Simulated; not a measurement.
# Counting the atoms in a cell of LuAs

LuAs (space group F4̄3m, No. 216), with a = 6.196 Å. This is the relaxed structure, by LDA.

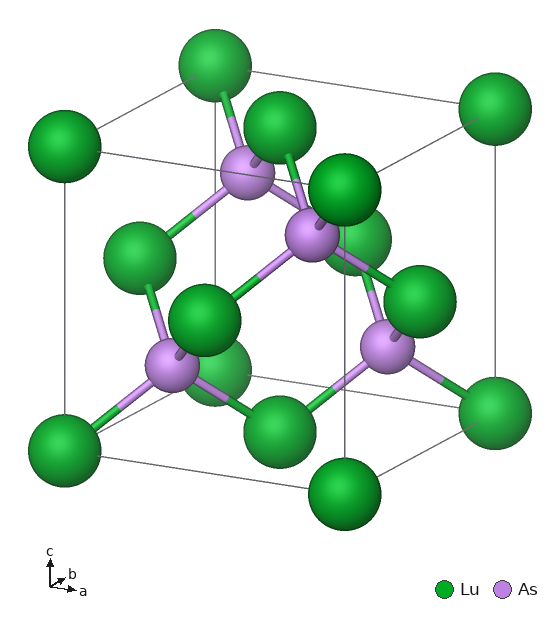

An atom on a face belongs half to this cell, one on an edge a quarter and one at a corner an eighth, since the neighbouring cells share it. That gives:

| element | place | drawn | share of each | atoms |
| --- | --- | --- | --- | --- |
| Lu | at a corner | 8 | 1/8 | 1 |
| Lu | on a face | 6 | 1/2 | 3 |
| As | inside | 4 | 1 | 4 |

So the cell holds 4 Lu and 4 As, which is four formula units of LuAs.

Its volume is 237.85 Å³ and the atoms in it weigh 999.55 u, so the density is 999.55 × 1.6605 / 237.85 = 6.98 g/cm³.

This arrangement was built for the calculation; it isn't taken from a measured crystal.

Measured cost: 2.6 s on 1 × NVIDIA GB200 (shared by up to 2 runs) with 16 threads of Arm Neoverse V2, shared host (cell relaxation, LDA, LuAs, 2 atoms, k-mesh 8×8×8, cutoff 420 eV).
